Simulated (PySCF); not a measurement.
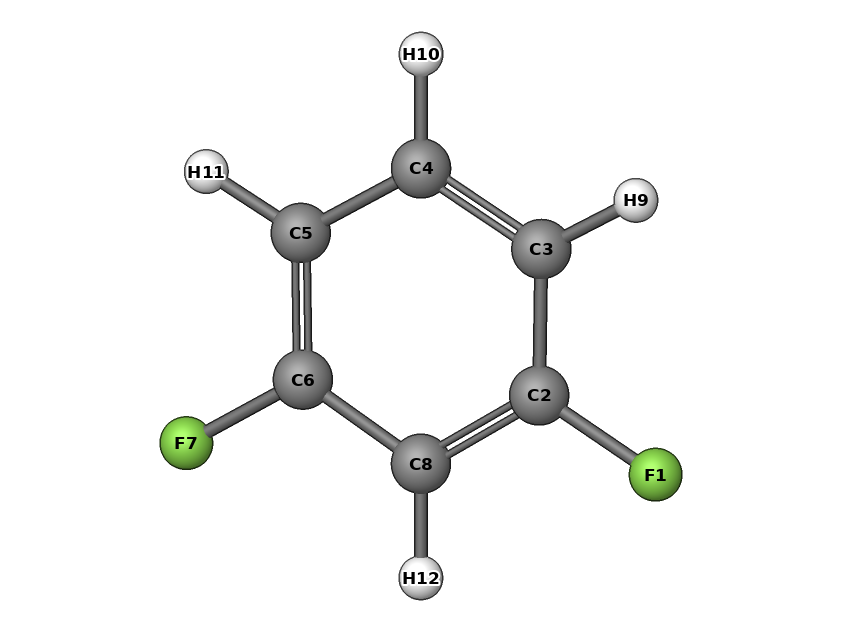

The questions are on isotropic NMR shieldings of the C atoms. The computed structure is the end point of a GFN2-xTB optimisation. No frequency run is at hand to confirm it as a minimum. Properties computed with GIAO PBE0/pcSseg-1 NMR shielding, non-relativistic, gas phase (PySCF 2.14.0).

Give the isotropic NMR shieldings of the C atoms atom by atom.

| atom | σ (ppm) |
| --- | --- |
| C2 | 13.3 |
| C3 | 70.2 |
| C4 | 50.6 |
| C5 | 70.2 |
| C6 | 13.3 |
| C8 | 77.0 |

Cost: the PBE0/pcSseg-1 NMR shielding run behind this (12 atoms in its input) took 21 s of wall time on one thread (processor not recorded).
